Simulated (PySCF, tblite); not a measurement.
# C₅H₁₀Se: diradical character

Wanted: diradical character for C₅H₁₀Se (`CC(C)(C)[C][SeH]`).

Programs: tblite 0.8.0 and PySCF 2.14.0, with routines of our own; each step states its level. All values are computed. Atoms count from 0.

## (1) The starting structure

16 atoms, charge 0, high-spin multiplicity 3; geometry from: distance geometry.

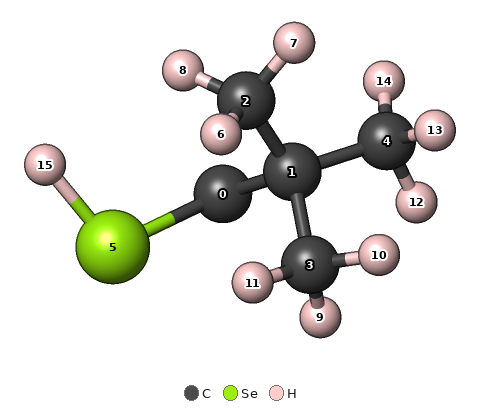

The starting geometry (carbon dark grey, selenium green, hydrogen pink).

## (2) Relaxing the molecule with GFN2-xTB, multiplicity 3

What the job is given:

```
{"job": {"kind": "relax", "method": "GFN2-xTB"}, "charge": 0, "multiplicity": 3}
C      1.178600    -0.654300    -0.881900
C     -0.094800    -0.209200    -0.177000
C      0.174900    -0.284900     1.301400
C     -0.349800     1.220300    -0.643300
C     -1.305000    -0.993900    -0.609400
Se     2.553400     0.626200    -0.351000
H      0.338000     0.731900     1.721800
H     -0.667700    -0.729600     1.880100
H      1.111400    -0.869800     1.486300
H     -0.181000     1.197900    -1.749100
H     -1.437400     1.386100    -0.468400
H      0.293400     1.938100    -0.120300
H     -1.455800    -0.769700    -1.695900
H     -2.202700    -0.574300    -0.104200
H     -1.199400    -2.080600    -0.504700
H      3.244000     0.065800     0.915500
```

Run with:

```sh
> OMP_NUM_THREADS=1 python exch_run.py task.json out
```

This one command runs all jobs of the session in turn.

The program printed:

```text
step      E/eV     max force
  0    -511.26121    2.474
  1    -511.50677    1.910
  2    -511.69867    1.099
  3    -511.78130    1.233
  4    -511.87449    0.980
  5    -511.92856    0.651
  6    -511.96574    0.445
  7    -511.99349    0.525
  8    -512.01576    0.555
  9    -512.03904    0.423
 10    -512.06656    0.389
 11    -512.09680    0.421
 12    -512.12583    0.353
 13    -512.14595    0.315
 14    -512.16033    0.351
 15    -512.17437    0.326
 16    -512.18484    0.234
 17    -512.19125    0.182
 18    -512.19606    0.170
 19    -512.20084    0.193
 20    -512.20603    0.193
 21    -512.21194    0.200
 22    -512.21878    0.204
 23    -512.22722    0.214
 24    -512.23731    0.306
 25    -512.24732    0.300
 26    -512.25686    0.261
 27    -512.26618    0.244
 28    -512.27351    0.200
 29    -512.27920    0.156
 30    -512.28325    0.125
 31    -512.28620    0.125
 32    -512.28906    0.130
 33    -512.29302    0.153
 34    -512.29861    0.195
 35    -512.30459    0.184
 36    -512.30856    0.333
 37    -512.31281    0.186
 38    -512.31672    0.165
 39    -512.32127    0.147
 40    -512.32391    0.149
 41    -512.32685    0.143
 42    -512.32870    0.127
 43    -512.33026    0.081
 44    -512.33122    0.076
 45    -512.33184    0.052
 46    -512.33232    0.046
 47    -512.33280    0.048
 48    -512.33336    0.071
 49    -512.33410    0.073
 50    -512.33501    0.068
 51    -512.33596    0.065
 52    -512.33688    0.072
 53    -512.33779    0.078
 54    -512.33871    0.091
 55    -512.33948    0.061
 56    -512.34008    0.060
 57    -512.34051    0.052
 58    -512.34082    0.050
 59    -512.34123    0.038
 60    -512.34157    0.033
 61    -512.34180    0.033
 62    -512.34198    0.038
 63    -512.34225    0.041
 64    -512.34267    0.048
 65    -512.34321    0.054
 66    -512.34369    0.044
 67    -512.34395    0.029
 68    -512.34407    0.022
 69    -512.34417    0.021
 70    -512.34428    0.018
```

Relaxation path: (not every step is listed)

```csv
step,energy from step 0 (eV),largest force (eV/Å)
0,0.0000,2.4739
1,-0.2456,1.9105
2,-0.4375,1.0993
3,-0.5201,1.2332
4,-0.6133,0.9795
5,-0.6673,0.6511
6,-0.7045,0.4447
7,-0.7323,0.5250
8,-0.7545,0.5555
13,-0.8847,0.3150
18,-0.9348,0.1697
23,-0.9660,0.2142
28,-1.0123,0.2005
33,-1.0318,0.1526
38,-1.0555,0.1649
43,-1.0690,0.0815
48,-1.0721,0.0707
53,-1.0766,0.0783
58,-1.0796,0.0495
63,-1.0810,0.0406
65,-1.0820,0.0535
66,-1.0825,0.0442
67,-1.0827,0.0292
68,-1.0829,0.0221
69,-1.0830,0.0211
70,-1.0831,0.0182
```

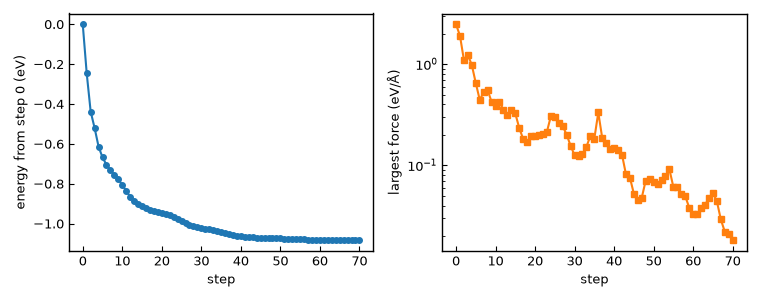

Energy and force, step by step.

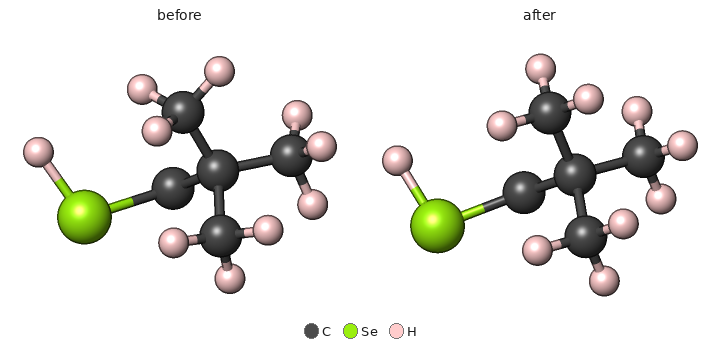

The geometry before (left) and after (right).

Distances of close pairs at the start and the end, largest changes first:

| bond | before (Å) | after (Å) | change (Å) |
| --- | --- | --- | --- |
| C0–Se5 | 1.952 | 1.804 | -0.148 |
| Se5–H15 | 1.548 | 1.493 | -0.054 |
| C0–C1 | 1.522 | 1.474 | -0.048 |
| C1–C2 | 1.505 | 1.539 | +0.035 |
| C4–H12 | 1.120 | 1.087 | -0.033 |
| C2–H8 | 1.120 | 1.088 | -0.032 |
| C3–H9 | 1.119 | 1.087 | -0.032 |
| C1–C4 | 1.506 | 1.534 | +0.028 |

The next job starts from the end point, and lists it.

## (3) Relaxing the molecule at PBE0-D3(BJ)/def2-SVP, multiplicity 3

What the job is given:

```
{"job": {"kind": "geom", "xc": "PBE0", "basis": "def2-SVP", "d3": "d3bj", "grid": 1, "mult": 3}, "charge": 0, "multiplicity": 3}
C      1.250169    -0.392015    -0.720111
C     -0.076567    -0.097378    -0.149751
C     -0.020658    -0.184688     1.386076
C     -0.511109     1.320609    -0.557836
C     -1.088047    -1.120237    -0.682375
Se     2.821065     0.490502    -0.634130
H      0.674383     0.556245     1.778459
H     -1.008789     0.004097     1.801189
H      0.310027    -1.172562     1.698181
H     -0.568421     1.402373    -1.640285
H     -1.488218     1.546000    -0.135168
H      0.207489     2.052225    -0.191050
H     -1.109286    -1.103338    -1.769069
H     -2.083422    -0.890646    -0.309272
H     -0.815591    -2.121239    -0.358409
H      3.491878    -0.272061     0.460631
```

The program printed:

```text
step   0  E = -2597.03618899  max force = 0.016700
step   1  E = -2597.03813767  max force = 0.003097
step   2  E = -2597.03822268  max force = 0.001055
step   3  E = -2597.03824979  max force = 0.000405
step   4  E = -2597.03826259  max force = 0.000603
step   5  E = -2597.03827290  max force = 0.000603
step   6  E = -2597.03827656  max force = 0.000271
optimisation converged
```

Wall time 3 min (1 thread of Arm Neoverse N1, shared host); peak memory 0.6 GiB.

Along the way:

| step | energy from step 0 (eV) | largest force component (eV/Å) |
| --- | --- | --- |
| 0 | 0.0000 | 0.8587 |
| 1 | -0.0530 | 0.1593 |
| 2 | -0.0553 | 0.0543 |
| 3 | -0.0561 | 0.0208 |
| 4 | -0.0564 | 0.0310 |
| 5 | -0.0567 | 0.0310 |
| 6 | -0.0568 | 0.0139 |

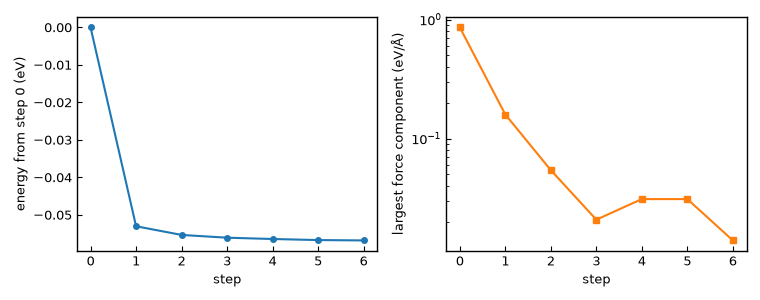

Energy and largest force along the relaxation.

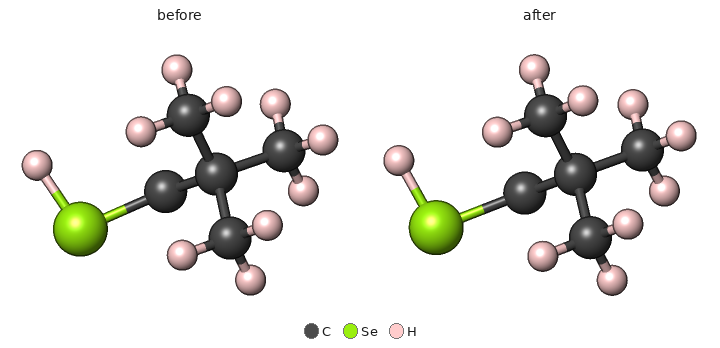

The geometry before (left) and after (right).

Distances of close pairs at the start and the end, largest changes first:

```csv
bond,before (Å),after (Å),change (Å)
C0–Se5,1.804,1.840,+0.037
C0–C1,1.474,1.493,+0.020
C4–H13,1.088,1.102,+0.014
C3–H10,1.088,1.102,+0.014
C2–H7,1.088,1.102,+0.014
C3–H9,1.087,1.100,+0.013
C4–H14,1.087,1.100,+0.013
C4–H12,1.087,1.100,+0.013
```

The end geometry stands in the next job.

```csv
at the end point,value
point group (found at 0.08 Å tolerance),C1
dipole moment (D),n/a
⟨S²⟩,2.010
```

## (4) Relaxing the molecule at PBE0-D3(BJ)/def2-SVP, multiplicity 1 (broken symmetry allowed)

What the job is given:

```
{"job": {"kind": "geom", "xc": "PBE0", "basis": "def2-SVP", "d3": "d3bj", "grid": 1, "mult": 1, "from_first": true, "bs": true}, "charge": 0, "multiplicity": 1}
C      1.253997    -0.373234    -0.758652
C     -0.082009    -0.082681    -0.157777
C      0.014256    -0.175657     1.373280
C     -0.540764     1.326909    -0.562051
C     -1.080906    -1.123831    -0.679878
Se     2.886898     0.464902    -0.623557
H      0.728555     0.563743     1.767060
H     -0.969355     0.021154     1.829798
H      0.343752    -1.177238     1.688912
H     -0.623557     1.416328    -1.655709
H     -1.527788     1.546735    -0.123686
H      0.170128     2.088422    -0.206348
H     -1.156077    -1.081052    -1.776626
H     -2.081233    -0.937877    -0.257748
H     -0.771954    -2.141864    -0.399567
H      3.420962    -0.316872     0.519629
```

The program printed:

```text
step   0  E = -2597.02037892  max force = 0.004396
step   1  E = -2597.02174897  max force = 0.010099
step   2  E = -2597.02814189  max force = 0.020285
step   3  E = -2597.04325965  max force = 0.014589
step   4  E = -2597.03550586  max force = 0.020996
step   5  E = -2597.04644849  max force = 0.008650
step   6  E = -2597.04782703  max force = 0.005442
step   7  E = -2597.04822776  max force = 0.003070
step   8  E = -2597.04845814  max force = 0.002267
step   9  E = -2597.04930404  max force = 0.006589
step  10  E = -2597.04963442  max force = 0.009661
step  11  E = -2597.05039894  max force = 0.004139
step  12  E = -2597.05071130  max force = 0.001987
step  13  E = -2597.05083889  max force = 0.002511
step  14  E = -2597.05099825  max force = 0.001720
step  15  E = -2597.05103194  max force = 0.001772
step  16  E = -2597.05105773  max force = 0.001442
step  17  E = -2597.05107321  max force = 0.000766
step  18  E = -2597.05108438  max force = 0.000699
step  19  E = -2597.05108762  max force = 0.000269
optimisation converged
```

Run time: 11 min. Hardware: 1 thread of Arm Neoverse N1, shared host; peak memory 0.68 GiB.

Relaxation path: (the energy doesn't fall at every step)

```csv
step,energy from step 0 (eV),largest force component (eV/Å)
0,0.0000,0.2261
1,-0.0373,0.5193
2,-0.2112,1.0431
3,-0.6226,0.7502
4,-0.4116,1.0797
5,-0.7094,0.4448
6,-0.7469,0.2798
7,-0.7578,0.1579
8,-0.7641,0.1166
9,-0.7871,0.3388
10,-0.7961,0.4968
11,-0.8169,0.2128
12,-0.8254,0.1022
13,-0.8289,0.1291
14,-0.8332,0.0884
15,-0.8341,0.0911
16,-0.8348,0.0742
17,-0.8352,0.0394
18,-0.8355,0.0359
19,-0.8356,0.0138
```

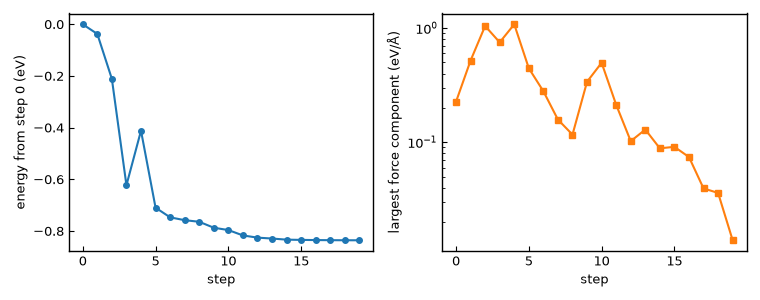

Energy and force, step by step.

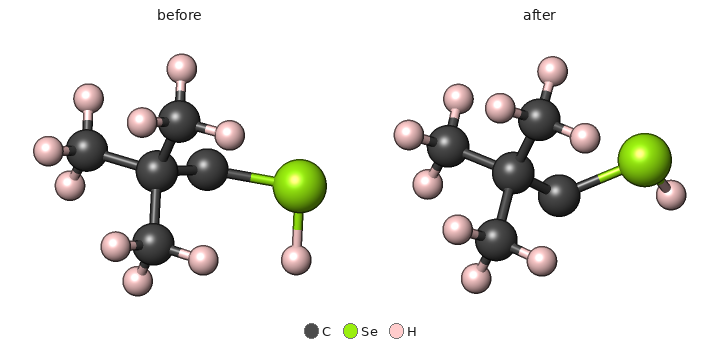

The geometry before (left) and after (right).

Close pairs (by a distance rule), those that changed most:

```csv
bond,before (Å),after (Å),change (Å)
C0–Se5,1.840,1.815,-0.025
C0–C1,1.493,1.507,+0.013
C1–C2,1.537,1.542,+0.005
Se5–H15,1.484,1.479,-0.005
C1–C4,1.534,1.539,+0.004
C1–C3,1.537,1.532,-0.004
C2–H8,1.101,1.099,-0.002
C3–H9,1.100,1.102,+0.002
```

Final coordinates:

```xyz
16
charge 0, multiplicity 1
C     1.37129   -0.59248   -0.14775
C    -0.03909   -0.08972    0.02010
C    -0.27174   -0.16096    1.54272
C    -0.40371    1.30793   -0.49086
C    -0.92681   -1.14177   -0.66792
Se    2.51352    0.63421   -0.84463
H     0.35940    0.56668    2.07555
H    -1.32621    0.07387    1.76187
H    -0.04240   -1.16376    1.92927
H    -0.23474    1.39262   -1.57657
H    -1.46547    1.53301   -0.30256
H     0.19101    2.08827    0.01171
H    -0.77090   -1.13798   -1.75763
H    -1.98850   -0.91798   -0.47361
H    -0.69810   -2.14927   -0.29348
H     3.71736   -0.22479   -0.80913
```

```
 at the end point  value
dipole moment (D)    n/a
             ⟨S²⟩  0.000
```

## (5) Diradical character: CASSCF and SC-NEVPT2/def2-SVP (2,2), geometry of multiplicity 3

The job, as its differences from that of step 4:

```diff
@@ -1,2 +1,2 @@
-{"job": {"kind": "geom", "xc": "PBE0", "basis": "def2-SVP", "d3": "d3bj", "grid": 1, "mult": 1, "from_first": true, "bs": true}, "charge": 0, "multiplicity": 1}
+{"job": {"kind": "cas", "basis": "def2-SVP", "active": "magnetic"}, "charge": 0, "high_spin_multiplicity": 3}
 C      1.253997    -0.373234    -0.758652
```

Method: CASSCF and SC-NEVPT2/def2-SVP spin states, gas phase.

The program printed:

```text
start orbitals: natural orbitals of the high-spin HF determinant (converged)
active space: 2 electrons in 2 orbitals, 36 closed; orbitals optimised for multiplicities 3 1
macro   0  E = -2594.4405642381  dE =  0.000e+00  |g| = 1.383e-01
macro   1  E = -2594.4431125133  dE = -2.548e-03  |g| = 3.539e-02
macro   2  E = -2594.4433899197  dE = -2.774e-04  |g| = 1.162e-02
macro   3  E = -2594.4434121615  dE = -2.224e-05  |g| = 5.151e-03
macro   4  E = -2594.4434180401  dE = -5.879e-06  |g| = 1.713e-03
macro   5  E = -2594.4434188744  dE = -8.343e-07  |g| = 9.205e-04
macro   6  E = -2594.4434191396  dE = -2.653e-07  |g| = 3.868e-04
macro   7  E = -2594.4434191730  dE = -3.339e-08  |g| = 1.701e-04
CASSCF converged, mean energy = -2594.4434191730
2S+1 = 3  root 0  E(CAS) = -2594.46847578  E(NEVPT2) = -2595.38003094  occupations 1.000 1.000
2S+1 = 1  root 0  E(CAS) = -2594.41836257  E(NEVPT2) = -2595.33281803  occupations 1.555 0.445
2S+1 = 1  root 1  E(CAS) = -2594.38614426  E(NEVPT2) = -2595.32539657  occupations 1.008 0.992
2S+1 = 1  root 2  E(CAS) = -2594.31939753  E(NEVPT2) = -2595.27243161  occupations 1.555 0.445
D(spin-spin) = 0.6617 cm-1, E/D = 0.134
D(spin-orbit) = 0.1746 cm-1, D(total) = 0.8008 cm-1, E/D = 0.099
```

Wall time 22 s (1 thread of Arm Neoverse N1, shared host); peak memory 0.48 GiB.

Key values:

```csv
quantity,value
J (CASSCF),5499 cm⁻¹
J (NEVPT2),5181 cm⁻¹
low less high spin (NEVPT2),29.6 kcal/mol
diradical index y0,0.45
zero-field D,0.801 cm⁻¹
```

Mulliken spin populations of the high-spin state:

C0 1.81; C1 0.01; C2 0.01; C3 0.01; C4 0.00; Se5 0.11; H6 0.00; H7 0.01; H8 0.00; H9 0.00; H10 0.00; H11 0.00; H12 0.00; H13 0.00; H14 0.00; H15 0.03

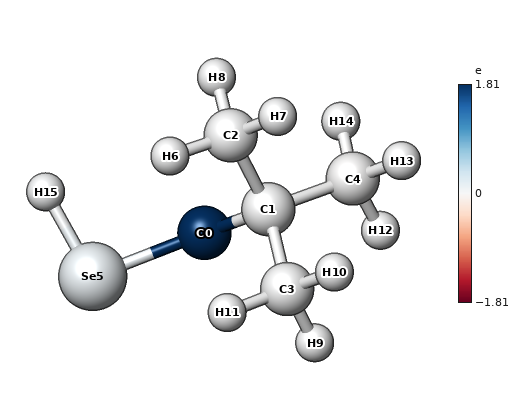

Mulliken spin populations of the high-spin state, as colours on the atoms.

The fields below are evaluated on a grid from the run's orbitals.

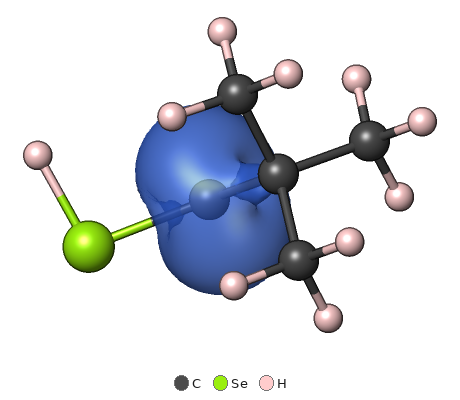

Spin density at ±0.05 e/Å³ (alpha excess blue, beta excess red).

## (6) Diradical character: CASSCF and SC-NEVPT2/def2-SVP (4,4), geometry of multiplicity 3

The job, as its differences from that of step 5:

```diff
@@ -1,2 +1,2 @@
-{"job": {"kind": "cas", "basis": "def2-SVP", "active": "magnetic"}, "charge": 0, "high_spin_multiplicity": 3}
+{"job": {"kind": "cas", "basis": "def2-SVP", "active": "natural", "max": 6, "thr": 0.006, "orbitals": "average"}, "charge": 0, "high_spin_multiplicity": 3}
 C      1.253997    -0.373234    -0.758652
```

Level: CASSCF and SC-NEVPT2/def2-SVP spin states, gas phase.

The program printed:

```text
start orbitals: natural orbitals of the high-spin HF determinant (converged)
active space: 4 electrons in 4 orbitals, 35 closed; orbitals optimised for multiplicities 3 1
macro   0  E = -2594.4491254742  dE =  0.000e+00  |g| = 1.376e-01
macro   1  E = -2594.4536471129  dE = -4.522e-03  |g| = 4.125e-02
macro   2  E = -2594.4556519931  dE = -2.005e-03  |g| = 6.830e-02
macro   3  E = -2594.4565553313  dE = -9.033e-04  |g| = 2.645e-02
macro   4  E = -2594.4573929973  dE = -8.377e-04  |g| = 1.594e-02
macro   5  E = -2594.4580983690  dE = -7.054e-04  |g| = 4.756e-02
macro   6  E = -2594.4584423720  dE = -3.440e-04  |g| = 2.802e-02
macro   7  E = -2594.4586444926  dE = -2.021e-04  |g| = 7.654e-03
macro   8  E = -2594.4586560127  dE = -1.152e-05  |g| = 3.826e-03
macro   9  E = -2594.4586597092  dE = -3.697e-06  |g| = 2.237e-03
macro  10  E = -2594.4586607638  dE = -1.055e-06  |g| = 1.558e-03
macro  11  E = -2594.4586611752  dE = -4.114e-07  |g| = 8.664e-04
macro  12  E = -2594.4586612764  dE = -1.012e-07  |g| = 5.288e-04
macro  13  E = -2594.4586613099  dE = -3.340e-08  |g| = 3.240e-04
macro  14  E = -2594.4586613200  dE = -1.015e-08  |g| = 1.691e-04
CASSCF converged, mean energy = -2594.4586613200
2S+1 = 3  root 0  E(CAS) = -2594.48388873  E(NEVPT2) = -2595.37718908  occupations 1.977 1.000 0.999 0.024
2S+1 = 3  root 1  E(CAS) = -2594.11311832  E(NEVPT2) = -2595.10555980  occupations 1.620 1.029 0.729 0.623
2S+1 = 1  root 0  E(CAS) = -2594.43343391  E(NEVPT2) = -2595.32980218  occupations 1.979 1.609 0.390 0.022
2S+1 = 1  root 1  E(CAS) = -2594.40455716  E(NEVPT2) = -2595.31951472  occupations 1.981 1.021 0.978 0.020
2S+1 = 1  root 2  E(CAS) = -2594.34706267  E(NEVPT2) = -2595.26889359  occupations 1.973 1.631 0.377 0.018
D(spin-spin) = 0.6842 cm-1, E/D = 0.108
D(spin-orbit) = 0.1788 cm-1, D(total) = 0.8242 cm-1, E/D = 0.044
```

Run time: 17 s. Hardware: 1 thread of Arm Neoverse N1, shared host; peak memory 0.41 GiB.

Key values:

| quantity | value |
| --- | --- |
| J (CASSCF) | 5537 cm⁻¹ |
| J (NEVPT2) | 5200 cm⁻¹ |
| low less high spin (NEVPT2) | 29.7 kcal/mol |
| diradical index y0 | 0.39 |
| zero-field D | 0.824 cm⁻¹ |

(Continued in part 2 of 3.)
